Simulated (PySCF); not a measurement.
# C$_{2}$H$_{3}$F$_{3}$NSi: a changed input and its effect

System: C$_{2}$H$_{3}$F$_{3}$NSi, charge −1.
Method of run A: GIAO PBE0/pcSseg-1 NMR shielding, non-relativistic, IEF-PCM chloroform (PySCF 2.14.0).

The geometry comes from this level: B3LYP-D3(BJ)/def2-SVP. Text and figures count atoms from 1; the logs count them from 0 in places.

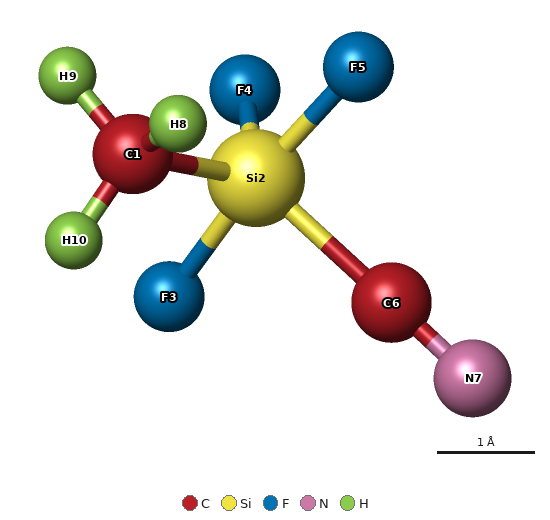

Figure 1. The structure (ball-and-stick view, seen at a tilt; atoms are numbered from 1 in the order of the input).

### Input file, run A
```
{"job": {"kind": "nmr", "xc": "PBE0", "basis": "pcSseg-1", "solvent": "chloroform", "pop": false}, "charge": -1, "multiplicity": 1}
C     -1.360485    -0.302633    -0.083304
Si     0.358708     0.468244     0.120779
F      0.459273     0.914037    -1.518619
F      0.476853     2.071152     0.554150
F      0.456906     0.027652     1.762080
C      1.929076    -0.604818    -0.168172
N      2.865971    -1.270458    -0.348006
H     -1.514036    -1.148500     0.604199
H     -2.109735     0.468694     0.173974
H     -1.553650    -0.618716    -1.119609
```

The first line tells a small driver script what to run in PySCF; the rest is the geometry in Å.

Launched with:
```bash
OMP_NUM_THREADS=1 python <driver script> task.json out
```

Hardware: 1 CPU thread, shared host.

### Output (run A)
```
coarse grid: 9976 points
cycle   1  E = -721.2783726314  dE =  3.116e-01  |g| = 1.003e+00  |ddm| = 2.889e+00
cycle   2  E = -721.0992657036  dE =  1.791e-01  |g| = 1.492e+00  |ddm| = 1.546e+00
cycle   3  E = -721.4356098945  dE = -3.363e-01  |g| = 2.047e-01  |ddm| = 9.064e-01
cycle   4  E = -721.4441484618  dE = -8.539e-03  |g| = 6.440e-02  |ddm| = 1.422e-01
cycle   5  E = -721.4449310542  dE = -7.826e-04  |g| = 2.071e-02  |ddm| = 4.299e-02
cycle   6  E = -721.4450168499  dE = -8.580e-05  |g| = 4.083e-03  |ddm| = 1.507e-02
cycle   7  E = -721.4450204243  dE = -3.574e-06  |g| = 9.003e-04  |ddm| = 3.593e-03
final grid: 96264 points
cycle   8  E = -721.5003665524  dE = -2.094e-05  |g| = 5.097e-03  |ddm| = 1.447e-02
cycle   9  E = -721.5003632372  dE =  3.315e-06  |g| = 6.522e-03  |ddm| = 7.871e-03
cycle  10  E = -721.5003721845  dE = -8.947e-06  |g| = 1.292e-03  |ddm| = 4.425e-03
cycle  11  E = -721.5003724996  dE = -3.151e-07  |g| = 3.904e-04  |ddm| = 8.667e-04
cycle  12  E = -721.5003725294  dE = -2.976e-08  |g| = 1.033e-04  |ddm| = 2.415e-04
cycle  13  E = -721.5003725309  dE = -1.558e-09  |g| = 2.682e-05  |ddm| = 6.729e-05
cycle  14  E = -721.5003725311  dE = -1.298e-10  |g| = 5.785e-06  |ddm| = 2.237e-05
converged SCF energy = -721.5003725311

GIAO shielding tensors (ppm)
atom      isotropic    diamagn.    paramagn.     s11        s22        s33       span
  0 C      180.965     256.116     -75.152    160.790    187.234    194.870     34.079
  1 Si     447.943     871.214    -423.272    355.235    461.890    526.703    171.468
  2 F      262.478     476.231    -213.753    199.487    257.164    330.784    131.297
  3 F      320.263     471.811    -151.548    264.802    309.820    386.167    121.365
  4 F      263.990     476.311    -212.322    200.795    259.467    331.707    130.912
  5 C       47.236     261.905    -214.669    -80.161    -67.624    289.493    369.654
  6 N      -49.268     340.995    -390.263   -261.077   -182.871    296.143    557.220
  7 H       31.377      31.333       0.044     26.887     29.696     37.547     10.660
  8 H       30.916      30.050       0.867     27.512     28.775     36.462      8.950
  9 H       31.421      31.298       0.122     26.834     29.717     37.711     10.877
```

The input of run B differs as follows (lines with − go, lines with + come):
```diff
-C     -1.360485    -0.302633    -0.083304
-Si     0.358708     0.468244     0.120779
-F      0.459273     0.914037    -1.518619
-F      0.476853     2.071152     0.554150
-F      0.456906     0.027652     1.762080
-C      1.929076    -0.604818    -0.168172
-N      2.865971    -1.270458    -0.348006
-H     -1.514036    -1.148500     0.604199
-H     -2.109735     0.468694     0.173974
-H     -1.553650    -0.618716    -1.119609
+C     -1.141483    -0.524955    -0.135293
+Si     0.314136     0.700858     0.181729
+F     -0.227290     1.740392    -1.008389
+F      1.651830     1.697386     0.431087
+F     -0.180877     0.981479     1.751276
+C      1.614877    -0.698725    -0.210735
+N      2.345574    -1.571800    -0.454706
+H     -1.091320    -1.389631     0.550159
+H     -2.116968    -0.028340     0.012894
+H     -1.112992    -0.918475    -1.166993
```

Predict how the results change.

With the same method and basis, run B lies 6.0 kcal/mol higher. The HOMO goes from −7.49 to −6.86 eV. Of all shieldings, the largest change is that of F4, by −40.2 ppm. The number of SCF iterations is the same.

### Output (run B)
```
coarse grid: 9976 points
cycle   1  E = -721.2720138767  dE =  3.102e-01  |g| = 9.855e-01  |ddm| = 2.902e+00
cycle   2  E = -721.1012993225  dE =  1.707e-01  |g| = 1.453e+00  |ddm| = 1.501e+00
cycle   3  E = -721.4251748372  dE = -3.239e-01  |g| = 2.167e-01  |ddm| = 8.924e-01
cycle   4  E = -721.4350054256  dE = -9.831e-03  |g| = 5.993e-02  |ddm| = 1.508e-01
cycle   5  E = -721.4356854955  dE = -6.801e-04  |g| = 1.853e-02  |ddm| = 4.064e-02
cycle   6  E = -721.4357548334  dE = -6.934e-05  |g| = 3.600e-03  |ddm| = 1.468e-02
cycle   7  E = -721.4357580695  dE = -3.236e-06  |g| = 7.401e-04  |ddm| = 3.639e-03
final grid: 96264 points
cycle   8  E = -721.4908058278  dE = -2.127e-05  |g| = 5.073e-03  |ddm| = 1.467e-02
cycle   9  E = -721.4908028208  dE =  3.007e-06  |g| = 6.202e-03  |ddm| = 8.553e-03
cycle  10  E = -721.4908117368  dE = -8.916e-06  |g| = 1.304e-03  |ddm| = 4.646e-03
cycle  11  E = -721.4908120755  dE = -3.386e-07  |g| = 3.605e-04  |ddm| = 8.813e-04
cycle  12  E = -721.4908121018  dE = -2.635e-08  |g| = 8.560e-05  |ddm| = 2.474e-04
cycle  13  E = -721.4908121029  dE = -1.115e-09  |g| = 3.052e-05  |ddm| = 6.440e-05
cycle  14  E = -721.4908121030  dE = -1.276e-10  |g| = 6.412e-06  |ddm| = 2.207e-05
converged SCF energy = -721.4908121030

GIAO shielding tensors (ppm)
atom      isotropic    diamagn.    paramagn.     s11        s22        s33       span
  0 C      170.284     256.796     -86.512    159.780    163.628    187.445     27.665
  1 Si     452.365     869.909    -417.545    409.307    441.083    506.704     97.396
  2 F      294.070     473.705    -179.636    247.167    277.245    357.797    110.630
  3 F      280.088     474.211    -194.123    221.518    257.837    360.909    139.391
  4 F      295.486     473.648    -178.162    248.094    279.691    358.674    110.581
  5 C       45.613     262.767    -217.154    -82.971    -70.058    289.869    372.840
  6 N      -52.405     341.347    -393.751   -263.674   -176.931    283.391    547.064
  7 H       31.449      32.379      -0.930     28.960     29.327     36.059      7.100
  8 H       31.307      31.235       0.072     27.859     28.801     37.259      9.400
  9 H       31.441      32.356      -0.915     28.974     29.315     36.034      7.061
```

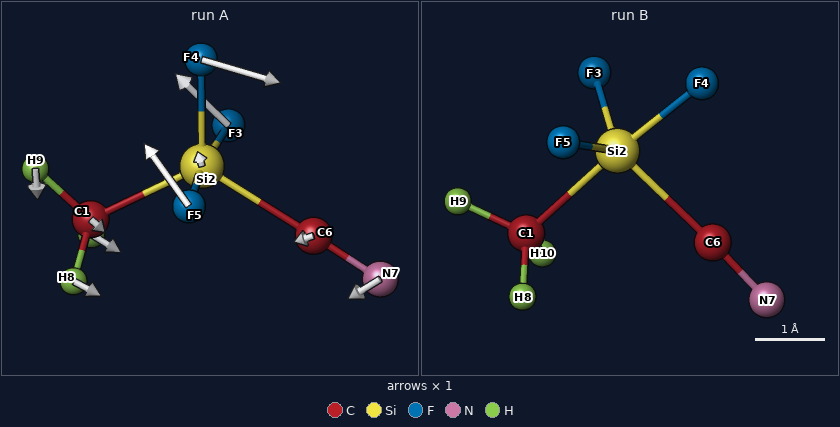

Figure 2. The two input geometries at one scale (ball-and-stick view, seen at a tilt). The white arrows on the first give the shifts of the atoms after the best rigid fit, at true length. The atom that moves furthest after the best rigid fit is F4 (1.24 Å). By element the largest moves are F 1.24 Å, N 0.61 Å, H 0.53 Å, C 0.33 Å, Si 0.25 Å. Among the contacts that change: C1–Si2 1.895 → 1.929 Å, Si2–F3 1.702 → 1.670 Å, Si2–C6 1.924 → 1.951 Å, Si2–F4 1.665 → 1.687 Å.

### The two runs side by side

```csv
quantity,run A,run B
outcome,converged,converged
total energy (hartree),−721.500373,−721.490812
HOMO (eV),−7.49,−6.86
LUMO (eV),0.96,0.93
shielding of C1 (ppm),181.0,170.3
shielding of Si2 (ppm),447.9,452.4
shielding of F3 (ppm),262.5,294.1
shielding of F4 (ppm),320.3,280.1
shielding of F5 (ppm),264.0,295.5
shielding of C6 (ppm),47.2,45.6
shielding of N7 (ppm),−49.3,−52.4
SCF iterations,14,14
basis functions,141,141
wall time (shared host),14 s,14 s
```

Hardware for the timed runs behind this: one thread of Intel Xeon Platinum 8488C. The machines were shared with other jobs.
